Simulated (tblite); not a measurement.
Molecular dynamics, with input and output: C5H2F3NO (part 1 of 2)

- system: C5H2F3NO, SMILES NC(=O)C#CC(F)=C(F)F
- method: GFN2-xTB Langevin dynamics, gas phase (tblite 0.8.0)

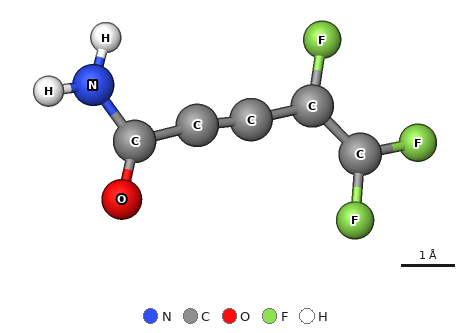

Figure 1. The starting structure (ball-and-stick view, seen at a tilt). Bond lengths as drawn: C–C 1.21 to 1.45 Å, C–F 1.32 to 1.35 Å, C–N 1.35 Å, C–O 1.21 Å and H–N 1.00 to 1.01 Å.

### Input
```
{"job": {"kind": "md", "xc": "GFN2-xTB", "basis": "xTB", "temperature": 300, "steps": 2000, "every": 50}, "charge": 0, "multiplicity": 1}
N      2.711995    -1.013457    -0.562410
C      1.940433     0.065477    -0.829934
O      2.293102     1.014285    -1.487690
C      0.617291    -0.024641    -0.240117
C     -0.509492     0.032711     0.188774
C     -1.800447    -0.022981     0.745668
F     -2.107022    -1.120956     1.464424
C     -2.721190     0.937177     0.602783
F     -3.936844     0.907647     1.114859
F     -2.515555     2.047234    -0.080594
H      2.380948    -1.784102    -0.009741
H      3.647978    -1.039081    -0.932049
```

The first line tells a small driver script what to run in tblite; the rest is the geometry in Å.

Launch command:
```bash
OMP_NUM_THREADS=1 python <driver script> task.json out
```

### What the program printed
```
t/fs     T/K      E/eV
    0.0   261.5   -892.77660
   25.0   247.9   -892.59263
   50.0   269.0   -892.48075
   75.0   259.2   -892.47572
  100.0   222.1   -892.41871
  125.0   224.6   -892.44668
  150.0   165.6   -892.33944
  175.0   291.4   -892.43232
  200.0   234.7   -892.50437
  225.0   335.5   -892.50407
  250.0   356.9   -892.44325
  275.0   359.8   -892.47476
  300.0   374.0   -892.37962
  325.0   303.3   -892.33267
  350.0   345.6   -892.33854
  375.0   279.9   -892.27308
  400.0   308.0   -892.18845
  425.0   433.1   -892.35554
  450.0   360.7   -892.28057
  475.0   411.6   -892.33566
  500.0   369.9   -892.24600
  525.0   336.3   -892.26151
  550.0   353.7   -892.36618
  575.0   323.4   -892.17194
  600.0   451.5   -892.32948
  625.0   263.8   -892.24629
  650.0   358.3   -892.47089
  675.0   274.4   -892.37445
  700.0   324.6   -892.39052
  725.0   331.6   -892.29572
  750.0   240.8   -892.38072
  775.0   229.1   -892.37659
  800.0   282.5   -892.40127
  825.0   252.0   -892.24448
  850.0   434.5   -892.48089
  875.0   231.6   -892.18474
  900.0   268.9   -892.32917
  925.0   268.0   -892.23715
  950.0   302.9   -892.35369
  975.0   288.9   -892.23369
 1000.0   320.0   -892.25031
```

### Trajectory as extended XYZ (Å, eV, eV/Å), 41 frames, from step=0 to step=40
```
12
Properties=species:S:1:pos:R:3:forces:R:3 step=0 time_fs=0.0 energy=-892.77660 temperature=261.5
N     2.7120   -1.0135   -0.5624    0.0018  -0.0020   0.0011
C     1.9404    0.0655   -0.8299   -0.0025   0.0019  -0.0030
O     2.2931    1.0143   -1.4877    0.0004  -0.0015   0.0017
C     0.6173   -0.0246   -0.2401   -0.0012  -0.0001   0.0011
C    -0.5095    0.0327    0.1888   -0.0009   0.0013  -0.0008
C    -1.8004   -0.0230    0.7457   -0.0002   0.0015   0.0012
F    -2.1070   -1.1210    1.4644   -0.0007   0.0003  -0.0009
C    -2.7212    0.9372    0.6028    0.0033  -0.0025   0.0006
F    -3.9368    0.9076    1.1149    0.0010   0.0008  -0.0009
F    -2.5156    2.0472   -0.0806   -0.0013  -0.0011   0.0003
H     2.3809   -1.7841   -0.0097    0.0012   0.0019  -0.0017
H     3.6480   -1.0391   -0.9320   -0.0010  -0.0006   0.0012
12
Properties=species:S:1:pos:R:3:forces:R:3 step=1 time_fs=25.0 energy=-892.59263 temperature=247.9
N     2.6851   -0.9564   -0.5778   -0.1499   0.0843  -0.4664
C     1.8918    0.1164   -0.8630    0.9299   0.6266  -0.2310
O     2.2589    1.0609   -1.5334   -0.2971  -0.2822   0.2672
C     0.6352    0.0484   -0.1926   -1.3761  -0.0818   0.5677
C    -0.4483   -0.0239    0.3512   -0.0332   0.1443  -0.4243
C    -1.7922   -0.0482    0.8177    0.8080  -0.0719  -0.1852
F    -2.2119   -1.1735    1.4562    0.1596   0.6277  -0.1596
C    -2.6461    0.9711    0.6388    0.1847  -0.2758  -0.3465
F    -3.8773    0.9031    1.0613   -0.8698   0.0964   0.3089
F    -2.4706    2.0738   -0.0769    0.3553  -0.3715   0.3378
H     2.1871   -1.8104   -0.3874    0.3846  -0.1890   0.1446
H     3.5413   -0.9659   -1.1210   -0.0959  -0.3070   0.1868
12
Properties=species:S:1:pos:R:3:forces:R:3 step=2 time_fs=50.0 energy=-892.48075 temperature=269.0
N     2.5709   -0.9598   -0.7038   -2.0340   0.9143   1.0905
C     1.9005    0.2532   -0.7949    0.1533  -1.5517  -0.4937
O     2.2502    1.1400   -1.5224    0.1749   0.6389   0.0905
C     0.6164    0.1773   -0.1320   -1.3761  -0.0167   0.9544
C    -0.4751    0.0913    0.4135    0.8926  -0.3708  -0.9650
C    -1.8239   -0.0620    0.8201    0.2057   0.7424   0.0565
F    -2.2720   -1.1215    1.4756    0.2960  -1.0217   0.2611
C    -2.7160    0.9170    0.6332   -0.1920   0.0696   0.6849
F    -3.9578    0.9157    1.1330    0.6149   0.1384  -0.5955
F    -2.3424    2.0527    0.1013   -0.4250   0.6030  -0.3282
H     2.1597   -1.6338   -0.0531    0.7786   0.2110  -0.5070
H     3.4869   -0.9778   -1.0612    0.9112  -0.3568  -0.2486
12
Properties=species:S:1:pos:R:3:forces:R:3 step=3 time_fs=75.0 energy=-892.47572 temperature=259.2
N     2.4600   -0.8847   -0.7948   -0.0719   0.7253  -0.2411
C     1.7614    0.2960   -0.7995    0.8957   0.9774  -0.2599
O     2.1416    1.2603   -1.4554   -0.6768  -1.0702   0.6172
C     0.5536    0.3224    0.0298    1.0476  -0.5927  -0.9163
C    -0.5845    0.0867    0.3380   -0.9667  -0.5521   0.9471
C    -1.8859   -0.0970    0.9032    0.4675   1.4188  -0.5754
F    -2.2032   -1.2103    1.5655   -0.0075   0.0186  -0.2029
C    -2.7238    0.9577    0.7467    0.5100  -1.5682   0.3900
F    -3.9912    0.9356    1.1001   -0.1736   0.5098  -0.0083
F    -2.2949    2.0646    0.1855   -0.4716   0.2885  -0.1017
H     2.3352   -1.5819   -0.0769    0.0335   0.0596  -0.2598
H     3.2987   -0.8613   -1.3889   -0.5861  -0.2146   0.6110
12
Properties=species:S:1:pos:R:3:forces:R:3 step=4 time_fs=100.0 energy=-892.41871 temperature=222.1
N     2.2974   -0.8340   -0.8381    0.2937  -0.0527  -0.1061
C     1.6993    0.3959   -0.7945    0.9786  -0.1355  -1.5292
O     2.0379    1.3929   -1.4065    0.1042  -0.7814   0.7257
C     0.5225    0.2332   -0.0704   -3.4657   0.1262   1.9823
C    -0.5599    0.0446    0.4714    1.2914   0.5618  -0.6657
C    -1.8657   -0.0753    0.9941   -0.3056   1.1067  -0.3412
F    -2.1525   -1.2391    1.5983   -0.4234   0.3188  -0.0763
C    -2.7234    0.9798    0.8310   -0.1129  -1.5928   0.2670
F    -4.0388    1.0236    1.0394    0.3887  -0.4056   0.3622
F    -2.3775    2.1090    0.2780    0.5430   0.3997  -0.2905
H     1.8299   -1.6889   -0.5325    0.3342   0.6893  -0.1042
H     3.1144   -0.9076   -1.4088    0.3739  -0.2345  -0.2239
12
Properties=species:S:1:pos:R:3:forces:R:3 step=5 time_fs=125.0 energy=-892.44668 temperature=224.6
N     2.2004   -0.8228   -0.9326    0.5602  -0.6986  -0.3063
C     1.5794    0.3781   -0.8974    0.6573  -0.1870   1.0172
O     2.0190    1.4221   -1.2776    0.6835   0.8386  -1.0369
C     0.3881    0.3331   -0.1275   -1.5287  -0.7430   1.0257
C    -0.5487    0.1609    0.6259    0.0989  -0.1281  -0.8070
C    -1.8819   -0.0149    1.0770    0.3627   0.2549  -0.2954
F    -2.2339   -1.2172    1.5614   -0.0772   0.2788  -0.0009
C    -2.7561    0.9584    0.7700   -0.0055  -1.2772   1.0893
F    -4.0406    0.9280    1.0527   -0.3808   0.0940  -0.0978
F    -2.3602    2.1151    0.3463    0.0952   1.0010  -0.5035
H     1.8183   -1.6422   -0.4700    0.0870   0.4031  -0.2462
H     3.1250   -0.9166   -1.3569   -0.5524   0.1635   0.1619
12
Properties=species:S:1:pos:R:3:forces:R:3 step=6 time_fs=150.0 energy=-892.33944 temperature=165.6
N     2.1521   -0.7988   -1.0909    0.1181  -0.8804   0.2478
C     1.6385    0.4034   -0.8027   -0.7067  -0.0917  -0.6248
O     2.1384    1.3824   -1.2777   -0.2601   1.3511   0.3611
C     0.3317    0.2734   -0.1135    0.9463   0.3066   0.2184
C    -0.6084    0.1635    0.6386   -0.2088  -0.3040  -0.1834
C    -1.9407    0.0026    1.1368    1.7555  -0.4377  -0.6061
F    -2.3327   -1.1838    1.5791   -0.0481  -0.3641   0.3822
C    -2.7814    0.9830    0.8795   -1.1540  -0.6850   0.3231
F    -4.0871    0.8384    1.0912    0.0627   0.7773  -0.1172
F    -2.3655    2.0896    0.3476   -0.4227   1.0848  -0.2486
H     1.8700   -1.5783   -0.5630   -0.4631  -1.0918   0.5336
H     3.0539   -0.8933   -1.5090    0.3809   0.3348  -0.2862
12
Properties=species:S:1:pos:R:3:forces:R:3 step=7 time_fs=175.0 energy=-892.43232 temperature=291.4
N     2.1455   -0.8835   -1.0870    0.2118  -1.1384  -0.7966
C     1.6497    0.3468   -0.8520    0.8216   1.9917   0.8428
O     2.1833    1.4412   -1.0561   -0.6400  -2.0676  -0.1561
C     0.4470    0.2610   -0.0466    0.6681  -0.1164  -0.8204
C    -0.5854    0.0973    0.5310   -2.4943  -0.3092   1.2013
C    -1.9247   -0.0424    1.0827    1.5166   0.6892  -0.6764
F    -2.3130   -1.1743    1.6356    0.1459  -0.8031   0.3535
C    -2.7990    0.9589    1.0077   -1.2319   0.1694  -0.8767
F    -4.1240    0.8273    1.2171    0.8843   0.1706   0.2618
F    -2.5595    2.0817    0.3514    0.0548   0.0831   0.2976
H     1.5672   -1.7348   -1.0485    0.2735   0.9132   0.2012
H     2.9867   -1.0250   -1.6434   -0.2104   0.4175   0.1680
12
Properties=species:S:1:pos:R:3:forces:R:3 step=8 time_fs=200.0 energy=-892.50437 temperature=234.7
N     2.1600   -0.8478   -1.1924    0.8059   1.6756   0.1468
C     1.7093    0.3569   -0.6724   -0.7653  -1.8292  -0.7891
O     2.2451    1.4124   -0.8454    0.2402   0.1663   0.2543
C     0.4163    0.1337   -0.0513   -1.0137   0.3739   1.0022
C    -0.6507    0.0921    0.5383    0.9697  -0.0965  -0.8209
C    -1.9519   -0.0754    1.0640    0.3107   1.8363  -1.0607
F    -2.2458   -1.1925    1.6724   -0.3642  -1.2201   0.5833
C    -2.9058    0.8569    0.8472    0.6078   0.3423   0.6928
F    -4.1011    0.7834    1.3808   -0.6905  -0.1967   0.0327
F    -2.7133    2.0955    0.3893    0.2040  -0.6566  -0.1693
H     1.7307   -1.7371   -1.2623   -0.6300  -0.2846   0.3246
H     3.0217   -0.7466   -1.6958    0.3253  -0.1108  -0.1967
12
Properties=species:S:1:pos:R:3:forces:R:3 step=9 time_fs=225.0 energy=-892.50407 temperature=335.5
N     2.2643   -0.8184   -1.3188    0.6722   0.5769   0.2184
C     1.7037    0.2670   -0.6434    1.4457  -0.7215   0.0662
O     2.2723    1.3311   -0.5243   -0.1728  -0.2220  -0.4074
C     0.4393    0.0530    0.0019   -1.6852  -0.2804   0.0322
C    -0.7074    0.0834    0.4215    1.0384  -0.0385  -0.4311
C    -1.9973   -0.0742    0.9802    0.3514   0.5476  -0.0394
F    -2.2174   -1.1984    1.6348   -0.1519  -1.1403   0.4763
C    -2.9651    0.8465    0.9694    0.8984   0.9229  -0.8245
F    -4.1667    0.7527    1.4727   -0.1691   0.1166   0.0067
F    -2.7199    2.0118    0.3320   -0.6001  -0.4860   0.4308
H     2.0601   -1.7933   -1.1630   -0.6557   0.2379   0.1953
H     3.2511   -0.7444   -1.6262   -0.9713   0.4868   0.2764
12
Properties=species:S:1:pos:R:3:forces:R:3 step=10 time_fs=250.0 energy=-892.44325 temperature=356.9
N     2.3805   -0.7126   -1.2720   -2.7167  -1.7290   0.4042
C     1.7486    0.2060   -0.4999    1.9590   1.2601  -1.0533
O     2.3096    1.2634   -0.2511   -0.9395  -0.5099   0.4839
C     0.4003   -0.1094   -0.1241    0.7350   0.2358  -0.0014
C    -0.7087    0.0277    0.3138   -1.7483  -0.1445   1.1583
C    -1.9766   -0.1011    0.9791    0.3290  -0.7326  -0.2018
F    -2.1916   -1.2997    1.6226    0.1376   1.0079  -0.4557
C    -2.9310    0.8331    0.9630   -0.5881   0.9622  -0.4856
F    -4.1566    0.8307    1.4760    0.5839  -0.5393   0.1428
F    -2.8129    1.9978    0.3011    0.4026  -0.6609   0.2616
H     1.8070   -1.4989   -1.5811    0.3264   0.1532   0.1559
H     3.2261   -0.6390   -1.7433    1.5190   0.6970  -0.4089
12
Properties=species:S:1:pos:R:3:forces:R:3 step=11 time_fs=275.0 energy=-892.47476 temperature=359.8
N     2.4047   -0.6809   -1.2923   -1.5787   0.1273   0.3587
C     1.7192    0.1983   -0.4510    1.4860  -2.0245  -1.5344
O     2.2579    1.1085    0.0807    1.0474   1.9676   0.9723
C     0.3598   -0.0747   -0.1393   -0.2727  -0.4583  -0.4193
C    -0.7531   -0.0637    0.3156   -0.2598   0.4479  -0.1949
C    -2.0194   -0.1148    0.9063   -0.1513  -0.9840   0.7196
F    -2.1722   -1.2655    1.6322   -0.4783   0.4975  -0.2168
C    -2.9611    0.8341    0.8610    0.7831  -0.6324   0.4355
F    -4.0889    0.8924    1.5158   -0.5253  -0.2535   0.1837
F    -2.7288    1.9482    0.2291    0.0225   0.9296  -0.6801
H     1.8294   -1.3873   -1.7495    0.5883   0.2315   0.0930
H     3.3818   -0.5707   -1.5547   -0.6611   0.1512   0.2826
12
Properties=species:S:1:pos:R:3:forces:R:3 step=12 time_fs=300.0 energy=-892.37962 temperature=374.0
N     2.3351   -0.6097   -1.3842   -0.8292   1.5248   1.9724
C     1.7123    0.1449   -0.3489    2.8029  -0.2044  -1.4451
O     2.3574    0.9703    0.2933   -1.3337  -1.1271  -0.7567
C     0.3298   -0.1466   -0.1987   -0.9933   0.3679   0.7307
C    -0.7988   -0.0952    0.2509    0.2685  -0.4549   0.3736
C    -2.0403   -0.1728    0.9176   -1.3924   0.9864   0.1498
F    -2.3908   -1.2379    1.6786    0.4688   0.1290  -0.3647
C    -2.9132    0.8857    0.8906    1.2487  -2.6505   0.6248
F    -4.0476    0.9689    1.5501   -0.0537   0.1460  -0.0983
F    -2.6237    1.8958    0.1531   -0.1112   1.7058  -0.8274
H     1.8589   -1.4082   -1.7561    0.1860  -0.0969  -0.1369
H     3.3376   -0.4746   -1.4191   -0.2615  -0.3262  -0.2222
12
Properties=species:S:1:pos:R:3:forces:R:3 step=13 time_fs=325.0 energy=-892.33267 temperature=303.3
N     2.2478   -0.5545   -1.4502   -0.6142   1.7330   2.8662
C     1.6818    0.0903   -0.3152    2.6111   0.4994  -0.7858
O     2.3499    0.8325    0.4320   -1.5922  -1.8756  -1.8215
C     0.2965   -0.1651   -0.1237    1.4556   0.0762  -0.3068
C    -0.8059   -0.2059    0.3220   -2.2396  -0.3757   0.7320
C    -2.1156   -0.2451    0.8593   -0.0768   0.7504   0.1539
F    -2.5262   -1.2889    1.5844    0.2512  -0.2480   0.0826
C    -2.8742    0.8692    0.8686   -0.2880  -0.4314  -0.0147
F    -3.9918    0.9919    1.6067    0.7026   0.2189  -0.8940
F    -2.6212    1.8614    0.0170   -0.3757   0.0143   0.6714
H     1.7496   -1.0704   -2.1349   -0.2782  -0.1594  -0.2036
H     3.1955   -0.2601   -1.5537    0.4440  -0.2022  -0.4798
12
Properties=species:S:1:pos:R:3:forces:R:3 step=14 time_fs=350.0 energy=-892.33854 temperature=345.6
N     2.1743   -0.4404   -1.4498   -0.6299   0.6692   1.2229
C     1.6512    0.0808   -0.2437    1.4642  -1.0248  -1.6688
O     2.2536    0.6673    0.6181    0.2308   0.0558  -0.3784
C     0.2700   -0.2446   -0.0695    0.8652   0.0872  -0.4677
C    -0.8558   -0.3147    0.3207   -0.8435  -0.0608   0.0134
C    -2.1394   -0.2907    0.8657    0.3437  -1.4010  -0.0936
F    -2.5460   -1.4375    1.4669   -0.0581   0.7316   0.1332
C    -2.8727    0.8002    0.7639   -1.1420   1.1436   0.7878
F    -3.8754    1.1094    1.5793   -0.3783  -0.2873  -0.3107
F    -2.6278    1.8436   -0.0120    0.4135  -0.1781   0.0438
H     1.5103   -0.9092   -2.0655    0.5398   0.2897   0.2648
H     3.1342   -0.2833   -1.7746   -0.8054  -0.0253   0.4533
12
Properties=species:S:1:pos:R:3:forces:R:3 step=15 time_fs=375.0 energy=-892.27308 temperature=279.9
N     2.1564   -0.2227   -1.4175   -2.0184  -0.8995   1.0515
C     1.6667   -0.0195   -0.1202    2.5129   1.1071  -1.7772
O     2.3334    0.5094    0.7365   -0.4248  -0.2877   0.3626
C     0.2826   -0.2687   -0.0762   -2.6177  -0.4199   1.1232
C    -0.8893   -0.3404    0.2662    1.2853  -0.0945  -0.3977
C    -2.1949   -0.3696    0.8042    0.2043  -0.3994  -0.0093
F    -2.5827   -1.5142    1.4244    0.0671   0.7014  -0.1160
C    -2.9146    0.7602    0.7863    0.6313  -0.7854   0.1005
F    -3.9152    1.0855    1.5389   -1.1422   0.0193   0.4027
F    -2.5551    1.7612    0.0232    0.2716   0.6879  -0.3367
H     1.5812   -0.9272   -1.8681    0.4149   0.2640  -0.5073
H     3.1092   -0.1679   -1.6724    0.8156   0.1067   0.1036
12
Properties=species:S:1:pos:R:3:forces:R:3 step=16 time_fs=400.0 energy=-892.18845 temperature=308.0
N     2.3173   -0.2163   -1.3574   -0.2296   0.6240  -0.2845
C     1.7140    0.0133   -0.1414    2.3299  -0.6094   0.3968
O     2.4434    0.3062    0.7894   -0.4769   0.3699   0.3384
C     0.3383   -0.3087    0.1102   -1.1093   0.1553  -0.9070
C    -0.8692   -0.3788    0.2224   -0.3824   0.0059   0.4239
C    -2.2350   -0.4141    0.7212    1.0272  -0.0271   0.6995
F    -2.5659   -1.5227    1.4259   -0.0895   0.4233  -0.3616
C    -2.9194    0.7495    0.8208    0.9712  -2.3630   0.0084
F    -4.0117    0.9658    1.5032   -0.3292   0.3688  -0.1955
F    -2.4504    1.7043    0.0739   -0.2843   1.6645  -0.3698
H     1.7312   -0.2442   -2.1721   -0.0304  -0.1330  -0.2865
H     3.2877    0.1461   -1.5155   -1.3967  -0.4793   0.5380
12
Properties=species:S:1:pos:R:3:forces:R:3 step=17 time_fs=425.0 energy=-892.35554 temperature=433.1
N     2.2712   -0.2034   -1.3189   -0.3775  -0.2410   0.6687
C     1.8069   -0.2028   -0.0234    0.1856   1.4355  -1.1890
O     2.4318    0.0998    0.9709   -0.5423  -0.8027  -0.8350
C     0.3456   -0.3158   -0.0679    2.2548  -0.3090   0.3738
C    -0.7904   -0.3529    0.2776   -3.3003  -0.3865   1.5724
C    -2.1193   -0.4112    0.8752    0.9180  -0.9272  -1.1284
F    -2.5712   -1.6027    1.3473    0.5001   0.7030  -0.0453
C    -2.9369    0.6255    0.7551   -0.2605   1.0716   0.3985
F    -4.0694    0.8682    1.3917   -0.1098  -0.4366  -0.1594
F    -2.5547    1.7469    0.1507    0.1447  -0.0637  -0.0351
H     1.6423   -0.2794   -2.1021   -0.1040  -0.1181   0.2105
H     3.2113    0.0099   -1.5595    0.6911   0.0748   0.1682
12
Properties=species:S:1:pos:R:3:forces:R:3 step=18 time_fs=450.0 energy=-892.28057 temperature=360.7
N     2.3275   -0.2259   -1.2958    0.6512  -0.1682   0.6468
C     1.7507   -0.1513   -0.0504    1.5393  -0.9598  -0.3187
O     2.3857   -0.0946    0.9813    0.2951   0.4895  -0.0753
C     0.3609   -0.3170    0.0318   -1.9239   0.1670   0.2487
C    -0.7433   -0.3802    0.5352    0.9606   0.0658  -1.2633
C    -2.1180   -0.4781    0.7716    1.2639  -0.0438   0.4388
F    -2.4889   -1.6430    1.2918   -0.6927  -0.1719   0.2190
C    -2.8428    0.6271    0.8004   -1.9802   1.5399  -0.3429
F    -4.0984    0.6330    1.2734    0.3909   0.1345  -0.3178
F    -2.5999    1.8144    0.1738    0.1210  -1.5318   0.8647
H     1.9238   -0.7467   -2.0580   -0.3178   0.2404   0.1099
H     3.3386   -0.3485   -1.2135   -0.3075   0.2384  -0.2098
12
Properties=species:S:1:pos:R:3:forces:R:3 step=19 time_fs=475.0 energy=-892.33566 temperature=411.6
N     2.4766   -0.3187   -1.2303   -0.1021  -0.0465   0.1084
C     1.8748   -0.3394   -0.0111    2.0739   1.3157   0.9139
O     2.5364   -0.1566    1.0170   -1.0420  -0.6115  -1.0635
C     0.4476   -0.3826    0.0537   -2.5841  -0.3930   1.0900
C    -0.6959   -0.3885    0.5311    3.6965   0.0099  -1.4154
C    -2.0098   -0.4516    0.9128   -2.3514   2.7438  -0.8558
F    -2.5245   -1.6103    1.2607   -0.2722  -0.8799   0.5340
C    -2.9045    0.6055    0.7419    0.9546  -1.3419   0.5983
F    -4.1684    0.4541    1.1856    0.8104   0.6602  -0.5968
F    -2.5733    1.8291    0.2773   -0.5287  -1.1709   0.6022
H     1.9581   -0.2775   -2.0815   -0.3613  -0.1042  -0.2762
H     3.4616   -0.0895   -1.3153   -0.2936  -0.1818   0.3610
12
Properties=species:S:1:pos:R:3:forces:R:3 step=20 time_fs=500.0 energy=-892.24600 temperature=369.9
N     2.6024   -0.4186   -1.1886   -1.2119   0.1876   0.6393
C     2.0205   -0.4013    0.0830   -0.6675  -0.2731  -2.6416
O     2.6362   -0.2534    1.0837    0.1889  -0.0604   1.1289
C     0.5143   -0.6084    0.0446    2.4469   0.5099   0.1039
C    -0.6301   -0.4239    0.3610   -1.5970  -0.0196   0.9839
C    -1.9739   -0.4341    0.8290   -1.9021   0.1437   0.0533
F    -2.5399   -1.5768    1.3383    0.8923  -0.1696  -0.2496
C    -2.9172    0.5526    0.8090    2.0904  -0.8056  -0.6611
F    -4.1883    0.5240    1.0579   -0.6358  -0.5897   0.5620
F    -2.6063    1.7424    0.3803    0.4369   1.3549  -0.4786
H     2.0171   -0.1613   -1.9699   -0.0948  -0.2754   0.0306
H     3.5722   -0.1972   -1.3494    0.0538  -0.0027   0.5291
```

Cost: the tblite run behind this (12 atoms in its input) took 35 s of wall time on one thread of Intel Xeon at 2.5 GHz, with a peak memory of 0.18 GiB. The host was shared, so the time is rough.
